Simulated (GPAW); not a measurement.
## Property calculation, with input and output: AlBH$_{2}$F$_{2}$

The run: property calculation of AlBH$_{2}$F$_{2}$, SMILES F[B](F)[AlH2]. Method and program: RPBE/real-space grid, scalar-relativistic datasets (GPAW 26.7.0).

The geometry comes from this level: GFN2-xTB.

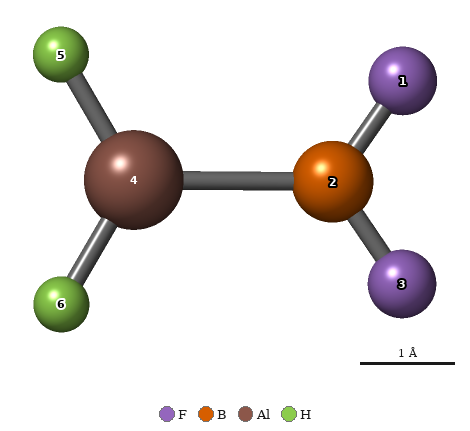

The structure as given in the input (ball-and-stick view, seen on its broad side; atoms are numbered from 1 in the order of the input). Sticks mark near contacts.

### Input (calc.py)
```python
import numpy as np
from ase import Atoms
from ase.units import Bohr, Debye
from gpaw import GPAW

# Structure
positions_bohr = np.array(
              [[  2.645182,  -3.047278,   0.069655],
               [  0.498226,  -1.879465,   0.624025],
               [ -0.968144,  -3.332608,   2.045515],
               [ -0.484450,   1.845884,  -0.611931],
               [  1.357334,   3.372141,  -2.324420],
               [ -3.048128,   3.041325,   0.197136]])
atoms = Atoms(["F", "B", "F", "Al", "H", "H"], positions=positions_bohr * Bohr)
atoms.center(vacuum=4.5)

# GPAW settings
dft = GPAW(mode="fd", h=0.18, xc="RPBE", maxiter=100, symmetry="off", txt="-")
atoms.calc = dft

energy = atoms.get_potential_energy()
print(f"Energy = {energy:.5f} eV")
forces = atoms.get_forces()
print("Forces (eV/Ang)")
for symbol, f in zip(atoms.symbols, forces):
    print(f'{symbol:2} {f[0]:9.4f} {f[1]:9.4f} {f[2]:9.4f}')
dipole = atoms.get_dipole_moment() / Debye
print(f"Dipole                  {np.linalg.norm(dipole):.3f} D")
homo, lumo = dft.get_homo_lumo()
print(f"HOMO: {homo:.3f} eV")
print(f"LUMO                    {lumo:.3f} eV")
print(f"Gap                     {lumo - homo:.3f} eV")
```

Command:
```bash
python calc.py > calc.log
```

### The program's output
```
__  _  _
 | _ |_)|_||  |
 |__||  | ||/\| - 26.7.0

units:  Angstrom and eV
cores:  1
OpenMP: False

Versions:
  Python: 3.12.14
  ASE:    3.29.0
  Numpy:  2.5.5
  Scipy:  1.18.1
  Libxc:  7.0.0

        _gpaw.cpython-312-aarch64-linux-gnu.so

Input parameters:
  mode=FD(),
  h=0.18,
  maxiter=100,
  symmetry=Symmetry(point_group=False, time_reversal=False),
  xc=XC(name='RPBE')

Diagonalizing LCAO Hamiltonian
Converting LCAO to fd mode
         .-----------------------------.
        /|                             |
       / |                             |
      /  |                             |
     /   |                             |
    /    |                             |
   /     |                             |
  /      |                             |
 *       |                             |
 |       |                             |
 |       |       H                     |
 |       |        F Bl H               |
 |       |             F               |
 |       |                             |
 |       .-----------------------------.
 |      /                             /
 |     /                             /
 |    /                             /
 |   /                             /
 |  /                             /
 | /                             /
 |/                             /
 *-----------------------------*

Atoms  # Å, Bohr magnetons
|   | symbol |        x |        y |        z |    initial magnetic moments |
|---|--------|----------|----------|----------|-----------------------------|
| 0 |      F | 7.512770 | 4.650990 | 5.766890 | ( 0.0000,  0.0000,  0.0000) |
| 1 |      B | 6.376650 | 5.268970 | 6.060250 | ( 0.0000,  0.0000,  0.0000) |
| 2 |      F | 5.600680 | 4.500000 | 6.812470 | ( 0.0000,  0.0000,  0.0000) |
| 3 |     Al | 5.856640 | 7.240340 | 5.406210 | ( 0.0000,  0.0000,  0.0000) |
| 4 |      H | 6.831270 | 8.048000 | 4.500000 | ( 0.0000,  0.0000,  0.0000) |
| 5 |      H | 4.500000 | 7.872940 | 5.834350 | ( 0.0000,  0.0000,  0.0000) |

Unit cell  # Å
| periodic |         x |         y |         z |   lengths |    angles |
|----------|-----------|-----------|-----------|-----------|-----------|
|       no | 12.012770 |  0.000000 |  0.000000 | 12.012770 | 90.000000 |
|       no |  0.000000 | 12.548000 |  0.000000 | 12.548000 | 90.000000 |
|       no |  0.000000 |  0.000000 | 11.312470 | 11.312470 | 90.000000 |

Number of symmetries: 1
Symmetry operations  # r_c * U_cc + t_c -> r_c
|   | kind |            matrix            |
|---|------|------------------------------|
| 0 |  E   |  1, 0, 0,  0, 1, 0,  0, 0, 1 |

BZ-sampling:
  Number of BZ points: 1
  Number of IBZ points: 1

  Monkhorst-Pack size: [1, 1, 1]
  Monkhorst-Pack shift: [0, 0, 0]

K-points  # in reciprocal-cell coordinates
|   |                                coordinates |     weight |
|---|--------------------------------------------|------------|
| 0 | (  0.00000000,   0.00000000,   0.00000000) | 1.00000000 |

Uniform wave function grid shape: (np.int64(67), np.int64(67), np.int64(63))
Spin-components: 1 (collinear spins)
Bands:           18
Projectors:      26
Spin-degeneracy: 2
Datatype:        float64

  Storage: CPU
  Wave functions: 40_724_208 bytes (40_724_208 per core)

Parallelization:
  kpt:    1
  domain: 1
  band:   1

Density:
  Valence electrons: 22.0
  Components: 1
  Grid points: [68 68 64]
  Charge: 0.0  # |e|

Potential:
  Grid points: [68 68 64]

species:
  F:
    name:    Fluorine
    Z:       9.0
    valence: 7
    core:    2
    charge:  0.0  # [|e|]
    file:    F.RPBE.gz
    compensation charges:
      type: gauss
      rc: 0.20  # [Å]
      lmax: 2
    cutoffs:
      filter: 1.14  # [Å]
      core: 0.74  # [Å]
    projectors
    | kind |    occ | energy [eV] | rcut [Å] |
    |------|--------|-------------|----------|
    |   2s |  2.000 |     -29.979 |    0.635 |
    |   2p |  5.000 |     -11.057 |    0.635 |
    |    s |        |      -2.768 |    0.635 |
    |    p |        |      16.154 |    0.635 |
    |    d |        |       0.000 |    0.635 |

    Using partial waves for F as LCAO basis

  B:
    name:    Boron
    Z:       5.0
    valence: 3
    core:    2
    charge:  0.0  # [|e|]
    file:    B.RPBE.gz
    compensation charges:
      type: gauss
      rc: 0.20  # [Å]
      lmax: 2
    cutoffs:
      filter: 1.14  # [Å]
      core: 1.38  # [Å]
    projectors
    | kind |    occ | energy [eV] | rcut [Å] |
    |------|--------|-------------|----------|
    |   2s |  2.000 |      -9.489 |    0.635 |
    |   2p |  1.000 |      -3.587 |    0.635 |
    |    s |        |      17.723 |    0.635 |
    |    p |        |      23.625 |    0.635 |
    |    d |        |       0.000 |    0.635 |

    Using partial waves for B as LCAO basis

  Al:
    name:    Aluminium
    Z:       13.0
    valence: 3
    core:    10
    charge:  0.0  # [|e|]
    file:    Al.RPBE.gz
    compensation charges:
      type: gauss
      rc: 0.34  # [Å]
      lmax: 2
    cutoffs:
      filter: 1.91  # [Å]
      core: 2.36  # [Å]
    projectors
    | kind |    occ | energy [eV] | rcut [Å] |
    |------|--------|-------------|----------|
    |   3s |  2.000 |      -7.732 |    1.085 |
    |   3p |  1.000 |      -2.717 |    1.085 |
    |    s |        |      19.479 |    1.085 |
    |    p |        |      24.495 |    1.085 |
    |    d |        |       0.000 |    1.085 |

    Using partial waves for Al as LCAO basis

  H:
    name:    Hydrogen
    Z:       1.0
    valence: 1
    core:    0
    charge:  0.0  # [|e|]
    file:    H.RPBE.gz
    compensation charges:
      type: gauss
      rc: 0.15  # [Å]
      lmax: 2
    cutoffs:
      filter: 0.85  # [Å]
      core: 0.53  # [Å]
    projectors
    | kind |    occ | energy [eV] | rcut [Å] |
    |------|--------|-------------|----------|
    |   1s |  1.000 |      -6.572 |    0.476 |
    |    s |        |      20.639 |    0.476 |
    |    p |        |       0.000 |    0.476 |

    Using partial waves for H as LCAO basis

Reference energy: -12735.731776  # eV

eigensolver:
  PPCG
  Converge bands: occupied
  niter=2

density mixing:
  MSR1-Mixer
  Pratt-step length: 0.05
  Maximum mixing coefficient: 0.75
  Old densities: 10
  SVD Regularization: 0.005
  Good broyden scale: 1.0
  Trust region scale: 1.0
  Backstep threshold: 4.0
  History deletion threshold: 6.0
  Fourier metric: weight=20.0, sigma=0.015

occupation numbers:
  # Zero width

FastPoissonSolver using
    Stencil: 6*3+1=19 point O(h^6) finite-difference Laplacian
    FFT axes: []
    FST axes: [np.int64(2), np.int64(0), np.int64(1)]

xc functional:
  name: RPBE with 2 nearest neighbor stencil
interpolation: tri-quintic # 5. degree polynomial

Initialization done in: 2.248 s

convergence criteria:
- Maximum [total energy] change in last 3 cyles: 0.0005 eV / valence electron
- Maximum integral of absolute [dens]ity change: 0.0001 electrons / valence electron
- Maximum integral of absolute [eigenst]ate change: 4e-08 eV^2 / valence electron
maximum number of iterations: 100

SCF iterations
|iter     |     time |      energy | eigst |  dens |
|---------|----------|-------------|-------|-------|
|iter:   1| 00:00:04 |  -27.570420 | +1.05 |       |
|iter:   2| 00:00:05 |  -27.317205 | -0.21 | -0.77 |
|iter:   3| 00:00:07 |  -25.697446 | +0.12 | -0.80 |
|iter:   4| 00:00:09 |  -25.693646 | -0.55 | -1.40 |
|iter:   5| 00:00:10 |  -25.695210c| -1.60 | -1.84 |
|iter:   6| 00:00:12 |  -25.698058c| -2.28 | -2.17 |
|iter:   7| 00:00:14 |  -25.698165c| -3.14 | -3.06 |
|iter:   8| 00:00:16 |  -25.698186c| -3.97 | -3.43 |
|iter:   9| 00:00:18 |  -25.698188c| -4.64 | -3.93 |
|iter:  10| 00:00:20 |  -25.698188c| -5.50 | -4.45c|
|iter:  11| 00:00:22 |  -25.698189c| -6.13 | -4.79c|
|iter:  12| 00:00:24 |  -25.698189c| -6.89 | -5.18c|
|iter:  13| 00:00:28 |  -25.698189c| -7.51c| -5.65c|

Converged in 13 steps
SCF loop duration: 25.615 s (1.970 s/step)
Energy contributions relative to reference atoms: (reference = -12735.731776)

Energy contributions:
  Kinetic:          35.978407
  Coulomb:         -36.532126
  Zero:              0.418786
  External:          0.000000
  Xc:              -25.563255
  Entropy:           0.000000
  Spinorbit:         0.000000
  ----------------------------
  Free energy:     -25.698189
  Extrapolated:    -25.698189

dipole moment: (-0.049476, 0.192326, -0.063701)  # |e|*Ang

Fermi level: -5.193
Eigenvalues  # (at kpt = [0.000, 0.000, 0.000])
| band index |      eig [eV] | occ [0-2] |
|------------|---------------|-----------|
|          0 |       -31.107 |     2.000 |
|        ... |               |           |
|          3 |       -12.712 |     2.000 |
|          4 |       -11.937 |     2.000 |
|          5 |       -11.773 |     2.000 |
|          6 |       -10.300 |     2.000 |
|          7 |       -10.083 |     2.000 |
|          8 |        -9.641 |     2.000 |
|          9 |        -7.504 |     2.000 |
|         10 |        -7.018 |     2.000 |
|         11 |        -3.369 |     0.000 |
|         12 |        -0.645 |     0.000 |
|         13 |        -0.225 |     0.000 |
|         14 |         0.052 |     0.000 |
|         15 |         0.151 |     0.000 |
|         16 |         0.333 |     0.000 |
|         17 |         0.914 |     0.000 |

Gap: 3.650 eV
Transition (v -> c):
  (s=0, k=0, n=10, [0.00, 0.00, 0.00]) -> (s=0, k=0, n=11, [0.00, 0.00, 0.00])
No difference between direct/indirect transitions
vacuum-level: 0.000  # V
Energy = -25.69819 eV

Forces  # eV/Ang
|        x |        y |        z |
|----------|----------|----------|
|  1.08782 |  0.10396 | -0.56087 |  # F    0
|  0.01827 | -0.11918 |  0.03364 |  # B    1
| -1.10272 | -0.16515 |  0.66150 |  # F    2
|  0.02785 | -0.10175 |  0.03243 |  # Al   3
|  0.38870 |  0.30547 | -0.35368 |  # H    4
| -0.52992 |  0.23813 |  0.17402 |  # H    5

Force computation time: 0.088  # s
Forces (eV/Ang)
F     1.0878    0.1040   -0.5609
B     0.0183   -0.1192    0.0336
F    -1.1027   -0.1652    0.6615
Al    0.0278   -0.1017    0.0324
H     0.3887    0.3055   -0.3537
H    -0.5299    0.2381    0.1740
Dipole                  1.002 D
HOMO: -7.018 eV
LUMO                    -3.369 eV
Gap                     3.650 eV
```

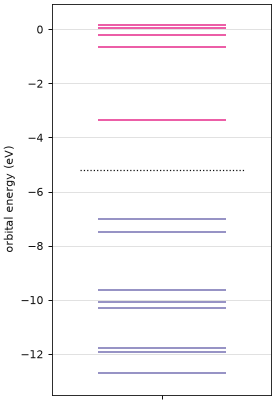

Orbital energies near the frontier; the dotted line parts filled from empty levels, and levels within 0.02 eV of each other stand side by side. Highest filled −7.02 eV, lowest empty −3.37 eV, 3.65 eV apart.

### Summary

```json
{"quantity": "outcome", "value": "converged"}
{"quantity": "energy relative to the program's reference atoms", "value": "−25.6982 eV"}
{"quantity": "largest force", "value": "1.296 eV/Å"}
{"quantity": "HOMO", "value": "−7.02 eV"}
{"quantity": "LUMO", "value": "−3.37 eV"}
{"quantity": "dipole moment", "value": "1.00 D"}
{"quantity": "hardware", "value": "1 thread of Arm Neoverse V1, 24 GiB of memory available, shared host"}
{"quantity": "wall time", "value": "29 s"}
{"quantity": "peak memory", "value": "0.82 GiB"}
```
